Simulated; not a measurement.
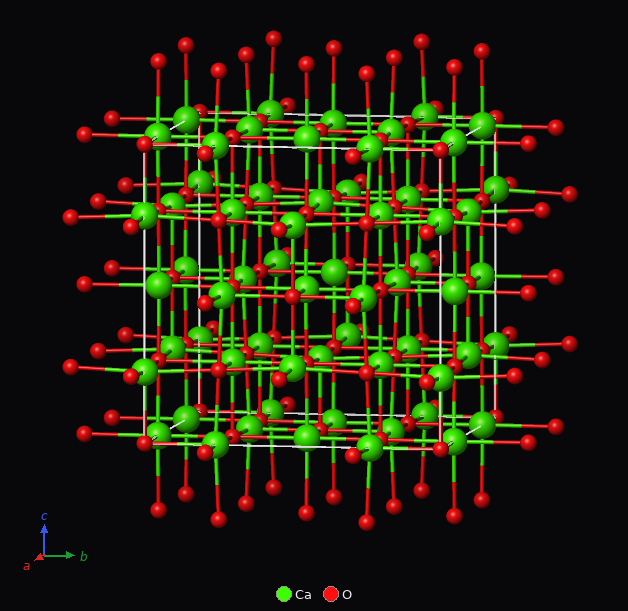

An orthographic ball-and-stick view of the structure, slightly off an axis. One conventional unit cell is outlined, and atoms on its boundary appear in each equivalent place. Some neighbours outside the box are added.

Sticks mark Ca–O up to 3.02 Å (cut-off distances).

The composition is Ca$_{8}$O$_{7}$.

**What is O bonded to?**

Each O has six Ca in an octahedral arrangement.

**What extended units do the bonds make?**

The bonds build a three-dimensional framework.

About the cell: it is a known structure type with a point defect put in, and it is unrelaxed. The program was used for an electronic-structure calculation on it.

Run time: the run behind this (15 atoms in its input) took 48 s (wall time) on 2 threads (processor not recorded). The program was a development build.
